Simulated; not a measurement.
**Run report: HfPbO3, single-point calculation**

HfPbO3 (P6/mmm, 10 atoms in the cell), computed with DFT PBE, scalar-relativistic, plane waves, PAW, no spin polarisation.

The structure was made by a generator, so it may or may not be a known phase. Figures and captions count atoms from 1; the log counts them from 0 in places.

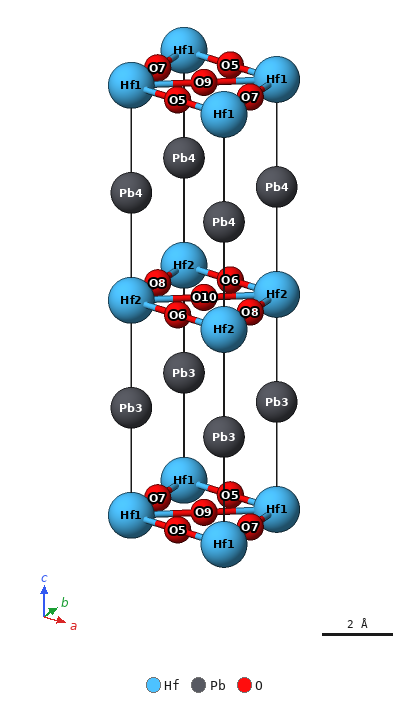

*The structure (ball-and-stick view of the cell of the calculation, seen slightly off an axis; atoms are numbered from 1 in the order of the input).*

### The input
```yaml
crystal:
  lattice:
    - [4.2400301436, 0.0, 0.0]
    - [-2.1200150718, 3.6719738172, 0.0]
    - [0.0, 0.0, 12.8147170735]
  atoms:
    - { symbol: Hf, position: [0.0, 0.0, 0.0] }
    - { symbol: Hf, position: [0.0, 0.0, 0.5] }
    - { symbol: Pb, position: [0.0, 0.0, 0.25] }
    - { symbol: Pb, position: [0.0, 0.0, 0.75] }
    - { symbol: O, position: [0.5, 0.0, 0.0] }
    - { symbol: O, position: [0.5, 0.0, 0.5] }
    - { symbol: O, position: [0.0, 0.5, 0.0] }
    - { symbol: O, position: [0.0, 0.5, 0.5] }
    - { symbol: O, position: [0.5, 0.5, 0.0] }
    - { symbol: O, position: [0.5, 0.5, 0.5] }
basis:
  ecutwfc: 420
kpoints:
  mp_grid: { grid: [6, 6, 2] }
hamiltonian:
  xc: pbe
scf:
  occupations: { method: gaussian, width: 0.2 }
  lower_state_search: "off"
output:
  forces: true
  stress: true
  eigenvalues: true
```

Run as:
```bash
dft run input.yaml --threads 1 --pin off --max-ram 2560MiB --backend cpu --events-out ev --progress --plain --runs-dir out
```

### Output
```
Engine: dft, x86_64-unknown-linux-gnu
Pseudopotentials: kind: paw
Pseudopotential: Hf, paw, valence charge 26, recommended cutoff 420 eV (normal), Hf.paw
Pseudopotential: Pb, paw, valence charge 14, recommended cutoff 420 eV (normal), Pb.paw
Pseudopotential: O, paw, valence charge 6, recommended cutoff 420 eV (normal), O.paw
Functional definition: PBE
  parameter kappa = 0.804
  parameter beta = 0.06672455060314922
  exchange = pbe_x(kappa = kappa, mu = beta*pi^2/3)
  correlation = pbe_c(beta = beta)
Crystal: 10 atoms, lattice volume = 199.516 Å³
Basis set: ecut = 420 eV, 3889 PW (Γ), exchange–correlation on 60×60×180 points (8 copies of the dense FFT grid, shifted against one another)
Bands: 70, of which v1, the nominal top of the filled ones, is band 58 counted from 1 (57 counted from 0)
Symmetry: 48 space group operations
Space group: P6/mmm (ITA 191), of the structure as read, at distance tolerance 5.8e-5 Å
k-points: 14 of 72
Non-local potential: Hf, projectors of the file, l = 0: 3, l = 1: 2, l = 2: 2, l = 3: 3
Non-local potential: Pb, projectors of the file, l = 0: 2, l = 1: 2, l = 2: 2, l = 3: 2
Non-local potential: O, projectors of the file, l = 0: 2, l = 1: 2, l = 2: 1
PAW form: soft (Blöchl's): semilocal exchange-correlation on the pseudo side does not see the compensation charge
PAW one-centre angular grid: Hf, 590 points (default); XC on 64 Gauss nodes
PAW one-centre angular grid: Pb, 590 points (default); XC on 64 Gauss nodes
PAW one-centre angular grid: O, 110 points (default); XC on 64 Gauss nodes
Initial density: superposition of atomic densities (neutral atoms: chi_scale 0, normalization atom), corrected by the library's trained network
Initial wavefunctions: pseudopotential atomic-orbital guess
Functional: x = pbe(κ = 0.804, μ = 0.2195149727645171), c = pbe(β = 0.06672455060314922)
SCF iter   1: F=—  HF=-58653.616897 eV  |F-HF|=—  |Δ(HF+E_count)|=         —  Δρ=9.03e-3  dr2=2.48e-1  ethr=1.77e-3  ⟨swp⟩=5.8  Hψ=3379  notcnv=0
preconditioner: auto → LDOS  [metal: Δε(μ)=0.016 eV  Ē_g=12.932 eV  σ=0.200 eV  W_gap=0.04  n_scr=52 (ndim 8)  ℏωp=26.3 eV  f_vac=0.118  D(μ)=4.65/eV (n_scr^D=38)  β→1.0]
SCF iter   2: F=—  HF=-58653.662479 eV  |F-HF|=—  |Δ(HF+E_count)|=   4.56e-2  Δρ=1.36e-2  dr2=4.75e-1  ethr=2.14e-4  ⟨swp⟩=2.4  Hψ=2035  notcnv=0  defer=60
SCF iter   3: F=—  HF=-58653.555408 eV  |F-HF|=—  |Δ(HF+E_count)|=   1.07e-1  Δρ=2.73e-3  dr2=1.60e-2  ethr=2.14e-4  ⟨swp⟩=2.0  Hψ=1685  notcnv=0  defer=60
SCF iter   4: F=—  HF=-58653.553549 eV  |F-HF|=—  |Δ(HF+E_count)|=   1.86e-3  Δρ=4.54e-4  dr2=4.79e-4  ethr=1.38e-5  ⟨swp⟩=2.3  Hψ=1713  notcnv=0  defer=28
SCF iter   5: F=—  HF=-58653.553287 eV  |F-HF|=—  |Δ(HF+E_count)|=   2.62e-4  Δρ=3.47e-4  dr2=2.73e-4  ethr=4.13e-7  ⟨swp⟩=2.2  Hψ=1753  notcnv=0  defer=28
SCF iter   6: F=—  HF=-58653.553284 eV  |F-HF|=—  |Δ(HF+E_count)|=   3.57e-6  Δρ=1.07e-4  dr2=4.24e-5  ethr=2.35e-7  ⟨swp⟩=2.1  Hψ=1693  notcnv=0  defer=28
SCF iter   7: F=—  HF=-58653.552857 eV  |F-HF|=—  |Δ(HF+E_count)|=   4.27e-4  Δρ=2.30e-5  dr2=1.06e-6  ethr=3.66e-8  ⟨swp⟩=2.0  Hψ=1418  notcnv=0  defer=6
SCF iter   8: F=—  HF=-58653.552857 eV  |F-HF|=—  |Δ(HF+E_count)|=   6.62e-7  Δρ=1.03e-5  dr2=1.74e-7  ethr=9.12e-10  ⟨swp⟩=2.0  Hψ=1733  notcnv=0  defer=6
SCF iter   9: F=-58653.552857 eV  HF=-58653.552857 eV  |F-HF|=5.09e-9  |Δ(HF+E_count)|=   4.17e-8  Δρ=2.57e-6  dr2=1.37e-8  ethr=8.62e-11  ⟨swp⟩=9.8  Hψ=3775  notcnv=0
SCF 1 converged in 9 iterations: F = -58653.552857 eV  dr2 = 1.37e-8
  greatest PAW one-centre occupation: 0.999 electrons in one spin orbital (limit 2), on the Hf atom at site 1 (counted from 0), in its partial waves of l = 3
```

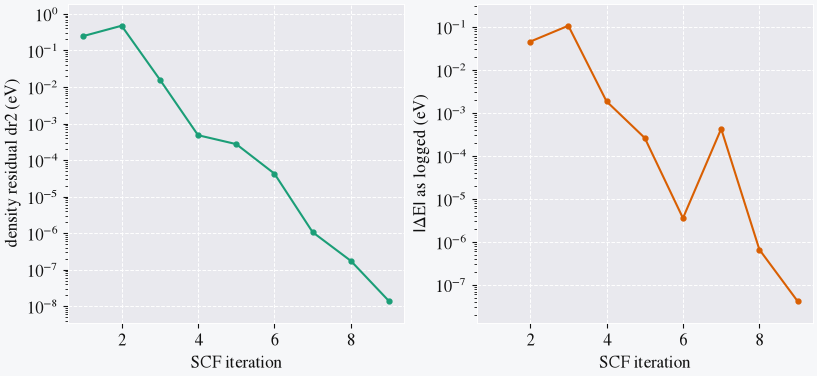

*Convergence of the self-consistent field: density residual dr2 and size of the energy change against the SCF iteration.*

The residual falls almost steadily, with no more than small rises.

```
SCF converged after 9 iterations
Free energy (F): -58653.552857 eV
Harris-Foulkes:  -58653.552857 eV  (|F-HF|=5.09e-9)
Internal energy: -58653.452805 eV  (E = F + TS)
E sigma→0 (E₀):  -58653.502831 eV
Entropy (-TS):   -0.100053 eV (-10.005 meV/atom)
Fermi energy:    7.756070 eV
--- Per-component energies (eV) ---
  E_band       = -721.742553
  E_kinetic    = 2446.233324
  E_local      = -22719.581043  (includes V_loc(G=0)·N_el)
  E_nonlocal   = -1497.460446
  E_hartree    = 10211.682015
  E_xc         = -1473.311327
  E_vxc        = -1347.568185  (∫ρ·V_xc dr)
  E_paw        = -35607.842685  (= ΣΔE_a)
  E_vpaw       = 1973.262231  (= ΣTr[D̂ρ^β])
  E_aug_tail   = 0.013861  (compensation charges beyond the density's cutoff)
  E_ewald      = -10013.186505
  E_smearing   = -0.100053  (= −TS)
  E_closure    = -0.000000  (closes the sum)
  Σ components = -58653.552857   (vs F -58653.552857, Δ=0.00e0)
--- Forces (eV/Å), atoms counted from 1 ---
  atom   1  Hf     0.00000000    -0.00000000    -0.00000000
  atom   2  Hf     0.00000000    -0.00000000    -0.00000000
  atom   3  Pb     0.00000000    -0.00000000     0.00000000
  atom   4  Pb     0.00000000     0.00000000     0.00000000
  atom   5  O      0.00000000     0.00000000     0.00000000
  atom   6  O     -0.00000000     0.00000000     0.00000000
  atom   7  O     -0.00000000    -0.00000000     0.00000000
  atom   8  O     -0.00000000    -0.00000000    -0.00000000
  atom   9  O     -0.00000000     0.00000000     0.00000000
  atom  10  O      0.00000000     0.00000000     0.00000000
  max |Σ_I F_I| component: 1.53e-29 eV/Å
--- Stress (GPa, compression-positive) ---
        0.669322       0.000000       0.000000
       -0.000000       0.669322       0.000000
        0.000000       0.000000      -0.925803
  P = ⅓ Tr σ = 0.1376 GPa (1.376 kbar)
--- Band table (eV; the first three rows and the last of 14) ---
  k-point 0: bands = ["-53.7890", "-53.7890", "-22.6266", "-22.6250", "-22.4877", "-22.4877", "-22.4877", "-22.4877", "-12.3356", "-12.3348", "-9.1134", "-9.1134", "-9.1092", "-9.1092", "-9.0244", "-9.0244", "-9.0202", "-9.0202", "-9.0010", "-8.9883", "-8.9716", "-8.9716", "-8.9709", "-8.9709", "-3.7432", "-3.7432", "-3.7429", "-3.7429", "-3.7375", "-3.7373", "-3.6699", "-3.6699", "-3.6699", "-3.6699", "-3.6234", "-3.6234", "-3.5949", "-3.5949", "-0.7383", "-0.6945", "1.0145", "1.0150", "3.1588", "3.4724", "3.4724", "3.4774", "3.4774", "3.6430", "5.9179", "6.2471", "6.2471", "6.2489", "6.2489", "7.2320", "7.2329", "8.3953", "9.2594", "9.2594", "9.2608", "9.2608", "9.8095", "9.8095", "10.1224", "10.4935", "10.4935", "11.2872", "11.2872", "12.3780", "12.3780", "13.6885"]
  k-point 1: bands = ["-53.7890", "-53.7890", "-22.6258", "-22.6258", "-22.4877", "-22.4877", "-22.4877", "-22.4877", "-12.3352", "-12.3352", "-9.1113", "-9.1113", "-9.1113", "-9.1113", "-9.0222", "-9.0222", "-9.0222", "-9.0222", "-8.9946", "-8.9946", "-8.9712", "-8.9712", "-8.9712", "-8.9712", "-3.7430", "-3.7430", "-3.7430", "-3.7430", "-3.7374", "-3.7374", "-3.6699", "-3.6699", "-3.6699", "-3.6699", "-3.6234", "-3.6234", "-3.5949", "-3.5949", "-0.7165", "-0.7165", "1.0148", "1.0148", "3.3563", "3.3563", "3.4750", "3.4750", "3.4750", "3.4750", "6.2485", "6.2485", "6.2485", "6.2485", "6.8814", "6.8814", "7.2323", "7.2323", "9.2600", "9.2600", "9.2600", "9.2600", "10.0574", "10.0574", "10.0574", "10.0574", "11.9140", "11.9140", "11.9140", "11.9140", "12.0948", "12.0948"]
  k-point 2: bands = ["-53.7888", "-53.7888", "-22.6252", "-22.6236", "-22.5315", "-22.5315", "-22.4991", "-22.4991", "-12.0558", "-12.0551", "-9.2330", "-9.2305", "-9.1099", "-9.1068", "-9.1014", "-9.0999", "-8.9957", "-8.9828", "-8.9756", "-8.9741", "-8.9740", "-8.9726", "-8.9149", "-8.9143", "-3.7379", "-3.7375", "-3.7352", "-3.7351", "-3.7322", "-3.7318", "-3.6695", "-3.6695", "-3.6678", "-3.6677", "-3.5973", "-3.5973", "-3.5814", "-3.5814", "-0.5707", "-0.5141", "1.4369", "1.4370", "2.8737", "2.8779", "3.2157", "3.4246", "3.4284", "3.6045", "5.9006", "5.9065", "6.0693", "6.0722", "6.0939", "6.4707", "6.4712", "8.4424", "8.6382", "8.6420", "9.1348", "9.1353", "9.3870", "9.5188", "9.9480", "10.2533", "10.7842", "10.9118", "11.0846", "11.6608", "12.1761", "13.7546"]
  k-point 13: bands = ["-53.7881", "-53.7881", "-22.6193", "-22.6193", "-22.6094", "-22.6094", "-22.6094", "-22.6094", "-10.2521", "-10.2521", "-10.2521", "-10.2521", "-9.0896", "-9.0896", "-9.0896", "-9.0896", "-9.0542", "-9.0542", "-8.9818", "-8.9818", "-8.9818", "-8.9818", "-8.9673", "-8.9673", "-3.7271", "-3.7271", "-3.6998", "-3.6998", "-3.6998", "-3.6998", "-3.6643", "-3.6643", "-3.6643", "-3.6643", "-3.5476", "-3.5476", "-3.5232", "-3.5232", "0.2351", "0.2351", "2.3275", "2.3275", "2.5716", "2.5716", "2.5716", "2.5716", "3.9486", "3.9486", "3.9486", "3.9486", "5.7727", "5.7727", "5.7727", "5.7727", "6.0493", "6.0493", "7.5520", "7.5520", "7.8642", "7.8642", "7.8642", "7.8642", "8.0193", "8.0193", "12.4004", "12.4004", "12.4004", "12.4004", "12.6571", "12.6571"]
```

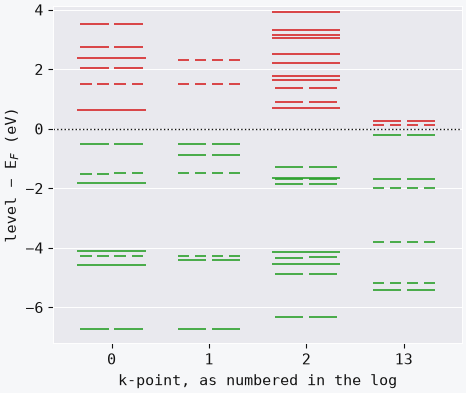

*Kohn–Sham levels near the Fermi level (dotted) at the few k-points that the log prints; levels within 0.02 eV of each other stand side by side.*

The system is metallic on the full mesh.

### Key numbers

```tsv
quantity	value
outcome	converged
space group (tolerance 0.01 Å)	P6/mmm (191)
electrons treated	116
free energy	−58653.5529 eV
Fermi energy	7.756 eV
gap on the k-point mesh	none (metallic)
pressure	0.14 GPa
largest force (length of the vector)	under 0.001 eV/Å
hardware	1 thread of Intel Xeon @ 2.70GHz, 189 GiB of memory available, shared host
wall time	14 s
peak memory	0.56 GiB
```

Spin–orbit coupling is left out, which matters for Hf and Pb.
